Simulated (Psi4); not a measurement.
# UCAM-B3LYP/def2-TZVPP run of CaH (SMILES [CaH])

Aim: the energy change on altering one bond length of CaH at UCAM-B3LYP/def2-TZVPP, from 2 runs. The job is set up through a Python script.

The results are computed with Psi4 1.11.

## (1) The molecule

CaH: 2 atoms, total charge 0, spin state doublet. SMILES: `[CaH]`. The coordinates come from a PBE0-D4/def2-TZVP relaxation.

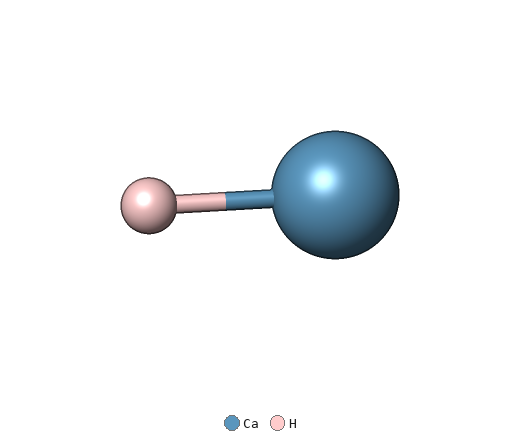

The structure, seen from a chosen angle (calcium blue, hydrogen pink).

## (2) The energy at UCAM-B3LYP/def2-TZVPP

The input, cah.py:

```python
import psi4

psi4.set_memory(2200000000)
psi4.set_num_threads(1)
psi4.core.set_output_file('cah.out', False)

molecule = psi4.geometry("""
0 2
Ca     0.00000000     0.00000000     0.03787011
H      0.00000000     0.00000000     3.79804715
units bohr
symmetry c1
""")

options = {'basis': 'def2-TZVPP', 'reference': 'uks', 'puream': True, 'e_convergence': 1e-09, 'd_convergence': 1e-08, 'scf_type': 'pk', 'dft_radial_points': 99, 'dft_spherical_points': 590, 'maxiter': 100}
psi4.set_options(options)

E, wfn = psi4.energy("cam-b3lyp", molecule=molecule, return_wfn=True)
psi4.oeprop(wfn, "MULLIKEN_CHARGES", "WIBERG_LOWDIN_INDICES", "QUADRUPOLE", title="CAM-B3LYP")
print('E =', round(E, 9))
```

The run is started by

```sh
$ python cah.py
```

cah.out:

```text
[...]
  Running in c1 symmetry.
[...]
  Nuclear repulsion =    5.318898495268723
[...]
  Multiplicity = 2
[...]
  Nalpha       = 11
  Nbeta        = 10
[...]
    Number of basis functions: 50
[...]
   @UKS iter   1:  -678.11527203596995   -3.44281e-01   3.89675e-03 ADIIS/DIIS
[...]
   @UKS iter  12:  -678.15566704041066   -1.05729e-11   8.84371e-09 DIIS
[...]
   @S^2 Observed:                7.521971580E-01
[...]
    Orbital Energies [Eh]
    ---------------------
    Alpha Occupied:
       1A   -145.457549     2A    -15.501671     3A    -12.635335
       4A    -12.635335     5A    -12.633506     6A     -1.888660
       7A     -1.158024     8A     -1.158024     9A     -1.150703
      10A     -0.293532    11A     -0.181687
    Alpha Virtual:
      12A     -0.013895    13A     -0.013895    14A      0.008496
      15A      0.032600    16A      0.032600    17A      0.041334
      18A      0.041334    19A      0.077220    20A      0.099757
      21A      0.127177    22A      0.127177    23A      0.203488
      24A      0.224934    25A      0.224934    26A      0.230017
[...]
  @UKS Final Energy:  -678.15566704041066
   => Energetics <=
    Nuclear Repulsion Energy =              5.3188984952687228
    One-Electron Energy =                -938.3759399844174141
    Two-Electron Energy =                 282.9309920396650000
    DFT Exchange-Correlation Energy =     -28.0296175909270104
    Empirical Dispersion Energy =           0.0000000000000000
    VV10 Nonlocal Energy =                  0.0000000000000000
    Total Energy =                       -678.1556670404106626
[...]
 Multipole Moments:
 ------------------------------------------------------------------------------------
     Multipole            Electronic (a.u.)      Nuclear  (a.u.)        Total (a.u.)
 ------------------------------------------------------------------------------------
 L = 1.  Multiply by 2.5417464519 to convert [e a0] to [Debye]
 Dipole X            :         -0.0000000            0.0000000           -0.0000000
 Dipole Y            :         -0.0000000            0.0000000           -0.0000000
 Dipole Z            :         -2.8491940            1.8177605           -1.0314335
 Magnitude           :                                                    1.0314335
 L = 2.  Multiply by 1.3450342976 to convert [e a0^2] to [Debye ang]
 Quadrupole XX       :        -15.0484484            0.0000000          -15.0484484
 Quadrupole XY       :          0.0000000            0.0000000            0.0000000
[...]
  Mulliken Charges: (a.u.)
   Center  Symbol    Alpha    Beta     Spin     Total
       1    CA    10.26648  9.37260  0.89388  0.36092
       2     H     0.73352  0.62740  0.10612 -0.36092
   Total alpha = 11.00000, Total beta = 10.00000, Total charge = -0.00000
  Wiberg Bond Indices using Orthogonal Lowdin Orbitals:
  Total Bond Index:
  Irrep: 1 Size: 2 x 2
                 1                   2
[...]
```

The script printed:

```text
E = -678.15566704
```

It took 14 s on 1 thread of Intel Xeon at 2.50GHz (Skylake/Cascade Lake), shared host; peak memory 0.4 GiB.

## (3) The distorted shape: energy and gradient at UCAM-B3LYP/def2-TZVPP

The input, cah.xyz:

```xyz
2
CaH
Ca     0.000000     0.000000    -0.974860
H      0.000000     0.000000     2.009840
```

The input, job.py:

```python
import psi4

psi4.set_memory('2200 MB')
psi4.set_num_threads(1)
psi4.core.set_output_file('output.dat', False)

with open('cah.xyz') as f:
    atoms = ''.join(f.readlines()[2:])
geom = psi4.geometry('0 2\n' + atoms + 'symmetry c1\nno_reorient\nno_com')

psi4.set_options({
    'basis': 'def2-TZVPP',
    'reference': 'uks',
    'puream': True,
    'e_convergence': 1e-09,
    'd_convergence': 1e-08,
    'scf_type': 'pk',
    'dft_radial_points': 99,
    'dft_spherical_points': 590,
    'maxiter': 100,
})

e, wfn = psi4.gradient("cam-b3lyp", molecule=geom, return_wfn=True)
psi4.oeprop(wfn, "DIPOLE", "WIBERG_LOWDIN_INDICES", "MAYER_INDICES", title="CAM-B3LYP")
print('gradient / Eh bohr^-1')
print(e.np.round(6))
print(f'energy = {wfn.energy():.10f} Eh')
for k, v in sorted(psi4.core.scalar_variables().items()):
    print(f'{k:45s} {v:18.10f}')
```

The run is started by

```sh
$ python job.py
```

output.dat:

```text
[...]
  Running in c1 symmetry.
[...]
  Nuclear repulsion =    3.545932325995912
[...]
  Multiplicity = 2
[...]
  Nalpha       = 11
  Nbeta        = 10
[...]
    Number of basis functions: 50
[...]
   @UKS iter   1:  -678.05113086914798   -3.38231e-01   3.52996e-03 DIIS/ADIIS
[...]
   @UKS iter  14:  -678.11246382840227   -3.01270e-11   6.95276e-09 DIIS
[...]
   @S^2 Observed:                7.962668291E-01
[...]
    Orbital Energies [Eh]
    ---------------------
    Alpha Occupied:
       1A   -145.507523     2A    -15.554068     3A    -12.687050
       4A    -12.687050     5A    -12.686345     6A     -1.935791
       7A     -1.201895     8A     -1.201895     9A     -1.197511
      10A     -0.282830    11A     -0.205542
    Alpha Virtual:
      12A     -0.023323    13A     -0.023323    14A     -0.006449
      15A      0.006299    16A      0.006299    17A      0.015714
      18A      0.015714    19A      0.056406    20A      0.074999
      21A      0.115826    22A      0.115826    23A      0.121597
      24A      0.203362    25A      0.203362    26A      0.207201
[...]
  @UKS Final Energy:  -678.11246382840227
   => Energetics <=
    Nuclear Repulsion Energy =              3.5459323259959121
    One-Electron Energy =                -933.9395304618384444
    Two-Electron Energy =                 280.2424428194232178
    DFT Exchange-Correlation Energy =     -27.9613085119828213
    Empirical Dispersion Energy =           0.0000000000000000
    VV10 Nonlocal Energy =                  0.0000000000000000
    Total Energy =                       -678.1124638284021557
[...]
  -Total Gradient:
     Atom            X                  Y                   Z
    ------   -----------------  -----------------  -----------------
       1        0.000000000001    -0.000000000000    -0.024552837060
       2       -0.000000000000    -0.000000000000     0.024552876050
[...]
 Multipole Moments:
 ------------------------------------------------------------------------------------
     Multipole            Electronic (a.u.)      Nuclear  (a.u.)        Total (a.u.)
 ------------------------------------------------------------------------------------
 L = 1.  Multiply by 2.5417464519 to convert [e a0] to [Debye]
 Dipole X            :          0.0000000            0.0000000            0.0000000
 Dipole Y            :         -0.0000000            0.0000000           -0.0000000
 Dipole Z            :         31.2183081          -33.0463211           -1.8280130
 Magnitude           :                                                    1.8280130
[...]
```

The script printed:

```text
gradient / Eh bohr^-1
[[ 0.       -0.       -0.024553]
 [-0.       -0.        0.024553]]
energy = -678.1124638284 Eh
CURRENT ENERGY                                   -678.1124638284
CURRENT REFERENCE ENERGY                         -678.1124638284
DD SOLVATION ENERGY                                 0.0000000000
DFT FUNCTIONAL TOTAL ENERGY                      -678.1124638284
DFT TOTAL ENERGY                                 -678.1124638284
DFT VV10 ENERGY                                     0.0000000000
DFT XC ENERGY                                     -27.9613085120
GRID ELECTRONS ALPHA                               11.0000000101
GRID ELECTRONS BETA                                10.0000001185
GRID ELECTRONS TOTAL                               21.0000001286
NUCLEAR REPULSION ENERGY                            3.5459323260
ONE-ELECTRON ENERGY                              -933.9395304618
PCM POLARIZATION ENERGY                             0.0000000000
PE ENERGY                                           0.0000000000
SCF ITERATION ENERGY                             -678.1124638284
SCF ITERATIONS                                     14.0000000000
SCF TOTAL ENERGY                                 -678.1124638284
TWO-ELECTRON ENERGY                               280.2424428194
XC GRID RADIAL POINTS                              99.0000000000
XC GRID SPHERICAL POINTS                          590.0000000000
XC GRID TOTAL POINTS                           111105.0000000000
```

Run time: 20 s. Hardware: 1 thread of Intel Xeon at 2.50GHz (Skylake/Cascade Lake), shared host; peak memory 0.37 GiB.

## (4) What came out

Level: UCAM-B3LYP/def2-TZVPP.

```
                                                          quantity          value
                                         first shape: total energy  -678.15567 Eh
                                        first shape: dipole moment         2.62 D
                   first shape: HOMO energy (highest over α and β)       -4.94 eV
                    first shape: LUMO energy (lowest over α and β)       -1.39 eV
                                                 first shape: ⟨S²⟩          0.752
                                     distorted shape: total energy  -678.11246 Eh
                                    distorted shape: dipole moment         4.65 D
               distorted shape: HOMO energy (highest over α and β)       -5.59 eV
                distorted shape: LUMO energy (lowest over α and β)       -1.88 eV
                                             distorted shape: ⟨S²⟩          0.796
                         distorted shape: largest force on an atom     1.263 eV/Å
energy change with the Ca1–H2 bond stretched from 1.990 to 2.985 Å       1.176 eV
```

In words: With the Ca1–H2 bond stretched from 1.990 to 2.985 Å the energy rises by 1.18 eV (27 kcal/mol). The first shape isn't relaxed at this level, so the change isn't measured from a minimum.
